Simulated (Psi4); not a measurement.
**SnO (tin(ii) oxide) at wB97X-D/def2-TZVP (core potential, sweep point 3)**

What is the energy change on altering one bond length of SnO (tin(ii) oxide) at wB97X-D/def2-TZVP (core potential, sweep point 3)? Input form: a Python script.

Program for the calculation: Psi4 1.11.

## 1. Starting point

The species is SnO (2 atoms), meant as a singlet with charge 0. As SMILES, `[O]=[Sn]`. The shape is that of a PBE0-D4/def2-TZVP optimisation.

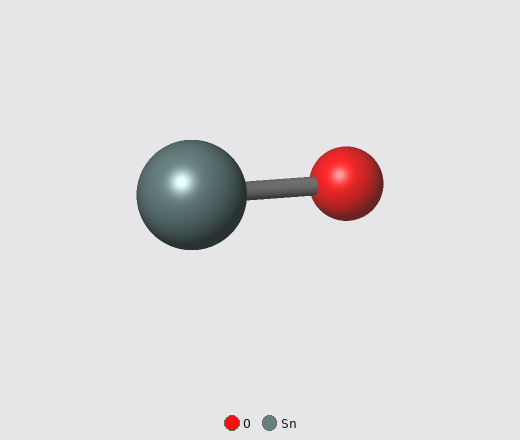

The structure, seen from a chosen angle (oxygen red, tin teal).

## 2. The energy at wB97X-D/def2-TZVP (core potential, sweep point 3)

Contents of calc.py:

```python
import psi4

psi4.set_memory(1600000000)
psi4.set_num_threads(1)
psi4.core.set_output_file('output.dat', False)

m = psi4.geometry("""
0 1
O      0.000000     0.000000    -0.007080
Sn     0.000000     0.000000     1.810660
symmetry c1
""")

psi4.set_options({
    'basis': 'def2-TZVP',
    'reference': 'rks',
    'puream': True,
    'scf_type': 'pk',
    'dft_radial_points': 99,
    'dft_spherical_points': 590,
})

energy_value = psi4.energy('wb97x-d', molecule=m)
print(f'total energy {energy_value:.8f} hartree = {energy_value * 27.211386:.5f} eV')
```

On the command line:

```console
$ python calc.py
```

output.dat:

```text
=> Loading Basis Set <=

    Name: DEF2-TZVP
    Role: ORBITAL
    Keyword: BASIS

    !!!  WARNING: ECP capability is in beta. Please check occupations closely.  !!!

   => WB97X-D: Empirical Dispersion <=

    Chai and Head-Gordon Dispersion Correction

        s6 =       1.000000

         ---------------------------------------------------------
                                   SCF
                              RKS Reference
                        1 Threads,   1525 MiB Core
         ---------------------------------------------------------

  ==> Geometry <==

    Molecular point group: c1
    Full point group: C_inf_v

    Geometry (in Angstrom), charge = 0, multiplicity = 1:

       Center              X                  Y                   Z               Mass
    ------------   -----------------  -----------------  -----------------  -----------------
         O            0.000000000000     0.000000000000    -1.603794355655    15.994914619570
         SN           0.000000000000     0.000000000000     0.213945644345   119.902201630000

  Running in c1 symmetry.

  Rotational constants: A = ************  B =      0.36152  C =      0.36152 [cm^-1]
  Rotational constants: A = ************  B =  10838.14179  C =  10838.14179 [MHz]
  Nuclear repulsion =   51.236804536358335

  Charge       = 0
  Multiplicity = 1
  Electrons    = 30
  Nalpha       = 15
  Nbeta        = 15

  ==> Algorithm <==

  SCF Algorithm Type is PK.
  DIIS enabled.
  MOM disabled.
  Fractional occupation disabled.
  Guess Type is SAD.
  Energy threshold   = 1.00e-06
  Density threshold  = 1.00e-06
  Integral threshold = 1.00e-12

  ==> Primary Basis <==

  Basis Set: DEF2-TZVP
    Blend: DEF2-TZVP
    Number of shells: 27
    Number of basis functions: 81
    Number of Cartesian functions: 95
    Spherical Harmonics?: true
    Max angular momentum: 3

  Core potential: DEF2-TZVP
    Number of shells: 4
    Number of ECP primitives: 18
    Number of ECP core electrons: 28
    Max angular momentum: 3

  ==> DFT Potential <==

   => LibXC <=

    Version 7.1.2

   => Composite Functional: WB97X-D <=

    wB97X-D Hyb-GGA Exchange-Correlation Functional

    Deriv               =              1
    GGA                 =           TRUE
    Meta                =          FALSE

    Exchange Hybrid     =           TRUE
    MP2 Hybrid          =          FALSE

   => Exchange-Correlation Functionals <=

    1.0000   wB97X-D range-separated functional

   => Exact (HF) Exchange <=

    0.7780            HF,LR [omega = 0.2000]
    0.2220               HF

   => LibXC Density Thresholds  <==

    XC_HYB_GGA_XC_WB97X_D:  1.00E-14

   => Molecular Quadrature <=

    Radial Scheme          =       TREUTLER
    Pruning Scheme         =           NONE
    Nuclear Scheme         =       TREUTLER

    Blocking Scheme        =         OCTREE
    BS radius alpha        =              1
    Pruning alpha          =              1
    Radial Points          =             99
    Spherical Points       =            590
    Total Points           =         110966
    Total Blocks           =            936
    Max Points             =            256
    Max Functions          =             80
    Weights Tolerance      =       1.00E-15

  ==> Integral Setup <==

  Using in-core PK algorithm.
   Calculation information:
      Number of atoms:                   2
      Number of AO shells:              27
      Number of primitives:             49
      Number of atomic orbitals:        95
      Number of basis functions:        81

      Integral cutoff                 1.00e-12
      Number of threads:                 1

  Performing in-core PK
  Using 16548543 doubles for integral storage.
  We computed 69279 shell quartets total.
  Whereas there are 71631 unique shell quartets.

  Computing range-separated integrals for PK
  We computed 69279 wK shell quartets total.
  Whereas there are 71631 wK unique shell quartets.

  ==> DiskJK: Disk-Based J/K Matrices <==

    J tasked:                  Yes
    K tasked:                  Yes
    wK tasked:                 Yes
    Omega:               2.000E-01
    Memory [MiB]:              920
    Schwarz Cutoff:          1E-12

  Cached 100.0% of DFT collocation blocks in 0.218 [GiB].

  Minimum eigenvalue in the overlap matrix is 3.6631862134E-03.
  Reciprocal condition number of the overlap matrix is 8.6247585079E-04.
    Using symmetric orthogonalization.

  ==> Pre-Iterations <==

  SCF Guess: Superposition of Atomic Densities via on-the-fly atomic UHF (no occupation information).

 WARNING: Atomic UHF is not converging! Try casting from a smaller basis or call Rob at CCMST.
   -------------------------
    Irrep   Nso     Nmo
   -------------------------
     A         81      81
   -------------------------
    Total      81      81
   -------------------------

  ==> Iterations <==

                        Total Energy        Delta E     RMS |[F,P]|

   @RKS iter SAD:  -287.82610853563369   -2.87826e+02   0.00000e+00
   @RKS iter   1:  -289.14199632588645   -1.31589e+00   1.26861e-02 ADIIS/DIIS
   @RKS iter   2:  -285.42668104435324    3.71532e+00   3.10319e-02 ADIIS/DIIS
   @RKS iter   3:  -289.56471843365387   -4.13804e+00   3.29691e-03 ADIIS/DIIS
   @RKS iter   4:  -289.58408636275522   -1.93679e-02   1.27908e-03 ADIIS/DIIS
   @RKS iter   5:  -289.58655829252416   -2.47193e-03   5.93065e-04 ADIIS/DIIS
   @RKS iter   6:  -289.58714754695956   -5.89254e-04   3.51009e-04 ADIIS/DIIS
   @RKS iter   7:  -289.58742631592446   -2.78769e-04   1.21202e-04 ADIIS/DIIS
   @RKS iter   8:  -289.58746253774700   -3.62218e-05   1.94767e-05 DIIS
   @RKS iter   9:  -289.58746351162591   -9.73879e-07   1.45014e-06 DIIS
   @RKS iter  10:  -289.58746351997809   -8.35217e-09   4.58690e-07 DIIS
  Energy and wave function converged.

  ==> Post-Iterations <==

   Electrons on quadrature grid:
      Ntotal   =   29.9999998259 ; deviation = -1.741e-07

    Orbital Energies [Eh]
    ---------------------

    Doubly Occupied:

       1A    -19.208676     2A     -5.221428     3A     -3.561836
       4A     -3.561835     5A     -3.547692     6A     -1.144966
       7A     -1.132770     8A     -1.132770     9A     -1.121545
      10A     -1.121545    11A     -0.946127    12A     -0.511616
      13A     -0.358955    14A     -0.358953    15A     -0.348148

    Virtual:

      16A     -0.024365    17A     -0.024364    18A      0.066343
      19A      0.160524    20A      0.160524    21A      0.190928
      22A      0.236948    23A      0.236948    24A      0.267071
      25A      0.297819    26A      0.297819    27A      0.348113
      28A      0.600050    29A      0.652322    30A      0.652322
      31A      0.759922    32A      0.759922    33A      0.778014
      34A      0.793405    35A      0.793405    36A      0.794354
      37A      0.794354    38A      0.895624    39A      0.903651
      40A      0.903651    41A      1.034228    42A      1.167983
      43A      1.167983    44A      1.168220    45A      1.168220
      46A      1.398767    47A      1.676628    48A      1.676628
      49A      2.025933    50A      2.025933    51A      2.111969
      52A      2.320702    53A      2.320702    54A      2.353762
      55A      2.353763    56A      2.406024    57A      2.406024
      58A      2.470021    59A      2.780902    60A      2.780902
      61A      2.954903    62A      3.238286    63A      3.661586
      64A      5.277677    65A      5.277677    66A      5.283310
      67A      5.283310    68A      5.328042    69A      5.328044
      70A      5.414003    71A      6.382905    72A      6.382907
      73A      6.595586    74A      6.595588    75A      6.957928
      76A     36.265854    77A     37.188116    78A     37.188116
      79A     37.518826    80A     43.462284    81A    114.411009

    Final Occupation by Irrep:
              A
    DOCC [    15 ]
    NA   [    15 ]
    NB   [    15 ]

  @RKS Final Energy:  -289.58746351997809

   => Energetics <=

    Nuclear Repulsion Energy =             51.2368045363583349
    One-Electron Energy =                -582.7481080728138068
    Two-Electron Energy =                 260.4256757980986663
    DFT Exchange-Correlation Energy =     -18.5018182885156790
    Empirical Dispersion Energy =          -0.0000174931056610
    VV10 Nonlocal Energy =                  0.0000000000000000
    Total Energy =                       -289.5874635199780869

Computation Completed

Properties will be evaluated at   0.000000,   0.000000,   0.000000 [a0]

Properties computed using the SCF density matrix

 Multipole Moments:

 ------------------------------------------------------------------------------------
     Multipole            Electronic (a.u.)      Nuclear  (a.u.)        Total (a.u.)
 ------------------------------------------------------------------------------------

 L = 1.  Multiply by 2.5417464519 to convert [e a0] to [Debye]
 Dipole X            :         -0.0000002            0.0000000           -0.0000002
 Dipole Y            :          0.0000002            0.0000000            0.0000002
 Dipole Z            :         17.0743654          -15.3512859            1.7230794
 Magnitude           :                                                    1.7230794

 ------------------------------------------------------------------------------------

	total time  =          6 seconds =       0.10 minutes
```

The script printed:

```text
total energy -289.58746352 hartree = -7880.07625 eV
```

Wall time 7.8 s (1 thread of Intel Xeon at 2.70GHz, shared host); peak memory 0.56 GiB.

(Part 1 of 2 ends here.)
